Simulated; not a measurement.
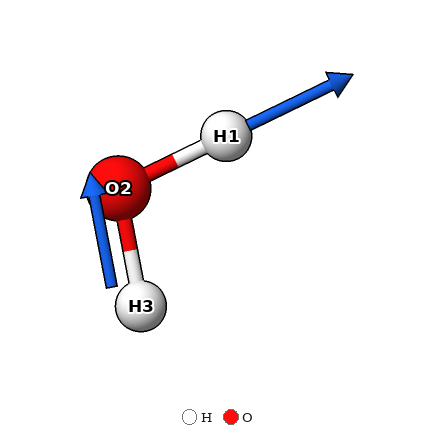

The arrows show one normal mode. Harmonic vibrations computed with RKS PBE0-D4/def2-TZVP at a stationary point of the same level.

> Describe the motion.

Mostly out-of-phase stretching of 2 O–H bonds.

> Estimate its harmonic wavenumber.

3959 cm⁻¹; it is mode 3 of 3 counted from the lowest.

Timing: the PBE0-D4/def2-TZVP vibrational analysis behind this (3 atoms in its input) took 0.5 s of wall time on 4 threads (processor not recorded). The program was a development build.
